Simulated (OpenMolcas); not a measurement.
# Single-point calculation of C3H9As (part 1 of 2)

- system: C3H9As
- method: CASSCF/cc-pVDZ (OpenMolcas 26.06)

The geometry comes from this level: GFN2-xTB.

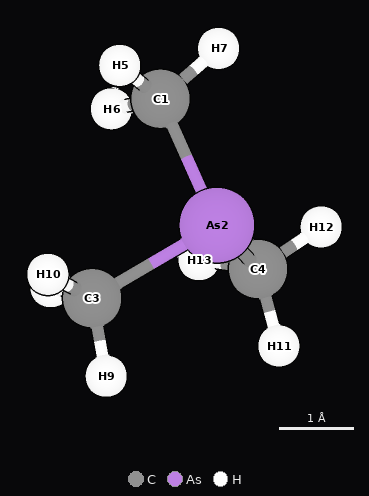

The structure (ball-and-stick view, seen at a tilt; atoms are numbered from 1 in the order of the input).

The input
```
* C3H9As CASSCF

&GATEWAY
 Coord
 13
 angstrom
 C       -0.575580       1.431920      -0.717090
 As       0.611830      -0.141310      -0.850270
 C        1.414590       0.035050       0.945860
 C       -0.746520      -1.487950      -0.357450
 H        0.006280       2.351040      -0.771110
 H       -1.127040       1.421720       0.221660
 H       -1.288220       1.435700      -1.540680
 H        0.644410       0.172190       1.703440
 H        1.989810      -0.857160       1.189640
 H        2.090260       0.888770       0.975450
 H       -0.272350      -2.448440      -0.159900
 H       -1.456050      -1.623610      -1.172310
 H       -1.291410      -1.177910       0.532770
 Basis
 cc-pVDZ
 Group
 NoSym
 RICD

&SEWARD

&RASSCF
 FileOrb
 $CurrDir/step1.UnaOrb
 Spin
 1
 Nactel
 8 0 0
 Inactive
 26
 Ras2
 7
 OrbListing
 Nothing
 OrbAppear
 Compact
```

Hardware: 1 thread of Arm Neoverse V1, 24 GiB of memory available, shared host.

Launched with:
```bash
export MOLCAS_MEM=1860
pymolcas step2.inp > step2.log
```

The program's output
```
--- Start Module: gateway ---

                                              &GATEWAY

                       available to each process: 1.9 GB of memory, 1 thread

++    Symmetry information:
      ---------------------

                    Character Table for C1

                             E
                    a        1  x, y, xy, Rz, z, xz, Ry, yz, Rx, I
--

++    Basis set information:
      ----------------------

      Basis set label: C.CC-PVDZ.........

      Electronic valence basis set:
      ------------------
      Associated Effective Charge   6.000000 au
      Associated Actual Charge      6.000000 au
      Nuclear Model: Point charge

      Shell  nPrim  nBasis  Cartesian Spherical Contaminant
         s       9       3        X
         p       4       2        X
         d       1       1                 X

      Basis set label: AS.CC-PVDZ.........

      Electronic valence basis set:
      ------------------
      Associated Effective Charge  33.000000 au
      Associated Actual Charge     33.000000 au
      Nuclear Model: Point charge

      Shell  nPrim  nBasis  Cartesian Spherical Contaminant
         s      14       5        X
         p      11       4        X
         d       6       2                 X

      Basis set label: C.CC-PVDZ.........

      Electronic valence basis set:
      ------------------
      Associated Effective Charge   6.000000 au
      Associated Actual Charge      6.000000 au
      Nuclear Model: Point charge

      Shell  nPrim  nBasis  Cartesian Spherical Contaminant
         s       9       3        X
         p       4       2        X
         d       1       1                 X

      Basis set label: H.CC-PVDZ.........

      Electronic valence basis set:
      ------------------
      Associated Effective Charge   1.000000 au
      Associated Actual Charge      1.000000 au
      Nuclear Model: Point charge

      Shell  nPrim  nBasis  Cartesian Spherical Contaminant
         s       4       2        X
         p       1       1        X
--

++    Molecular structure info:
      -------------------------

                    ************************************************
                    **** Cartesian Coordinates / bohr, angstrom ****
                    ************************************************

     Center  Label                x              y              z                     x              y              z
        1      C1              -1.087689       2.705937      -1.355104             -0.575580       1.431920      -0.717090
        2      AS2              1.156191      -0.267037      -1.606777              0.611830      -0.141310      -0.850270
        3      C3               2.673188       0.066235       1.787416              1.414590       0.035050       0.945860
        4      C4              -1.410718      -2.811818      -0.675483             -0.746520      -1.487950      -0.357450
        5      H5               0.011867       4.442822      -1.457187              0.006280       2.351040      -0.771110
        6      H6              -2.129797       2.686661       0.418877             -1.127040       1.421720       0.221660
        7      H7              -2.434383       2.713080      -2.911463             -1.288220       1.435700      -1.540680
        8      H8               1.217758       0.325392       3.219035              0.644410       0.172190       1.703440
        9      H9               3.760196      -1.619798       2.248094              1.989810      -0.857160       1.189640
       10      H10              3.950019       1.679532       1.843333              2.090260       0.888770       0.975450
       11      H11             -0.514667      -4.626881      -0.302167             -0.272350      -2.448440      -0.159900
       12      H12             -2.751536      -3.068178      -2.215345             -1.456050      -1.623610      -1.172310
       13      H13             -2.440411      -2.225927       1.006789             -1.291410      -1.177910       0.532770

                    ***************************************
                    *    InterNuclear Distances / bohr    *
                    ***************************************

               1 C1            2 AS2           3 C3            4 C4            5 H5            6 H6
    1 C1       0.000000
    2 AS2      3.733217        0.000000
    3 C3       5.566655        3.732680        0.000000
    4 C4       5.568828        3.732592        5.570220        0.000000
    5 H5       2.058207        4.849188        6.063381        7.434017        0.000000
    6 H6       2.057515        4.860589        5.639876        5.652254        3.345211        0.000000
    7 H7       2.058128        4.845155        7.427822        6.047478        3.330326        3.344344
    8 H8       5.648436        4.862430        2.057904        5.649623        6.346215        4.962117
    9 H9       7.429468        4.844671        2.058280        6.058594        8.033332        7.522210
   10 H10      6.054916        4.847460        2.058191        7.433314        5.834230        6.325152
   11 H11      7.430158        4.847887        6.046000        2.058331        9.158101        7.524391
   12 H12      6.070322        4.846347        7.434667        2.057836        8.039050        6.359549
   13 H13      5.633088        4.858346        5.657940        2.057565        7.520443        4.957383

               7 H7            8 H8            9 H9           10 H10          11 H11          12 H12
    7 H7       0.000000
    8 H8       7.524772        0.000000
    9 H9       9.152468        3.345217        0.000000
   10 H10      8.027260        3.345370        3.329480        0.000000
   11 H11      8.023014        6.318637        5.815568        8.019192        0.000000
   12 H12      5.831647        7.536849        8.026378        9.161029        3.330673        0.000000
   13 H13      6.304485        4.978500        6.352618        7.535915        3.344613        3.344897

              13 H13
   13 H13      0.000000

                    *******************************************
                    *    InterNuclear Distances / angstrom    *
                    *******************************************

               1 C1            2 AS2           3 C3            4 C4            5 H5            6 H6
    1 C1       0.000000
    2 AS2      1.975533        0.000000
    3 C3       2.945747        1.975249        0.000000
    4 C4       2.946897        1.975203        2.947633        0.000000
    5 H5       1.089156        2.566080        3.208603        3.933912        0.000000
    6 H6       1.088790        2.572113        2.984494        2.991044        1.770210        0.000000
    7 H7       1.089115        2.563945        3.930634        3.200188        1.762332        1.769750
    8 H8       2.989023        2.573087        1.088996        2.989652        3.358273        2.625839
    9 H9       3.931505        2.563689        1.089195        3.206070        4.251056        3.980582
   10 H10      3.204123        2.565165        1.089148        3.933541        3.087342        3.347126
   11 H11      3.931870        2.565392        3.199405        1.089222        4.846258        3.981736
   12 H12      3.212276        2.564576        3.934256        1.088960        4.254082        3.365328
   13 H13      2.980902        2.570926        2.994053        1.088817        3.979647        2.623334

               7 H7            8 H8            9 H9           10 H10          11 H11          12 H12
    7 H7       0.000000
    8 H8       3.981938        0.000000
    9 H9       4.843277        1.770213        0.000000
   10 H10      4.247843        1.770293        1.761885        0.000000
   11 H11      4.245596        3.343679        3.077466        4.243574        0.000000
   12 H12      3.085975        3.988329        4.247376        4.847808        1.762516        0.000000
   13 H13      3.336190        2.634509        3.361661        3.987834        1.769893        1.770043

              13 H13
   13 H13      0.000000

                    **************************************
                    *    Valence Bond Angles / degree    *
                    **************************************
                          Atom centers                 Phi
                      5 H5       1 C1       6 H6       108.74
                      5 H5       1 C1       7 H7       108.01
                      6 H6       1 C1       7 H7       108.70
                      8 H8       3 C3       9 H9       108.72
                      8 H8       3 C3      10 H10      108.73
                      9 H9       3 C3      10 H10      107.96
                     11 H11      4 C4      12 H12      108.03
                     11 H11      4 C4      13 H13      108.70
                     12 H12      4 C4      13 H13      108.74
--

            Nuclear Potential Energy            289.77863742 au

--- Stop Module: gateway /rc=_RC_ALL_IS_WELL_ ---

--- Start Module: seward ---

                                              &SEWARD

                       available to each process: 1.9 GB of memory, 1 thread

               SEWARD will generate:
                  Multipole Moment integrals up to order  2
                  Kinetic Energy integrals
                  Nuclear Attraction integrals (point charge)
                  One-Electron Hamiltonian integrals
                  Velocity integrals
                  Orbital angular momentum around (  0.7282  -0.1681  -1.0120 )
                  Velocity quadrupole around (  0.7282  -0.1681  -1.0120 )
                  RI decomposed two-electron repulsion integrals stored Cholesky style
                   - acCD auxiliary basis
                   - CD Threshold:   1.00E-04

                   Integrals are discarded if absolute value <: 1.00E-14
                   Integral cutoff threshold is set to       <: 1.00E-16

            Nuclear Potential Energy            289.77863742 au

      Basis set specifications :
      Symmetry species         a
      Basis functions          114

--- Stop Module: seward /rc=_RC_ALL_IS_WELL_ ---
--- Module seward spent 1 second ---

--- Start Module: rasscf ---

                                              &RASSCF

                       available to each process: 1.9 GB of memory, 1 thread

      Header of the ONEINT file:
      --------------------------

      OrdInt status: non-squared
```

The OpenMolcas run behind this (13 atoms in its input) took 11 s (wall time) on one thread of Arm Neoverse V1. The machine was shared with other jobs.
